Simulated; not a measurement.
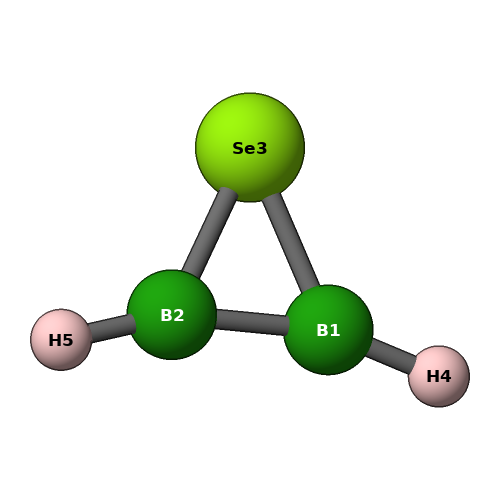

The questions are on Mulliken charges. The computed structure is the end point of a PBE0-D4/def2-TZVP optimisation. No frequency run is at hand to confirm it as a minimum. Properties computed with RKS PBE0-D4/def2-TZVP.

List the Mulliken charges.

```tsv
atom	value (e)
B1	−0.08
B2	−0.08
Se3	0.02
H4	0.08
H5	0.08
```

Mulliken values depend strongly on the basis set and can even reverse the polarity of a bond.

Cost: the PBE0-D4/def2-TZVP run behind this (5 atoms in its input) took 3.6 s on 2 threads of AMD EPYC 9B45. The host was shared, and the program was a development build.
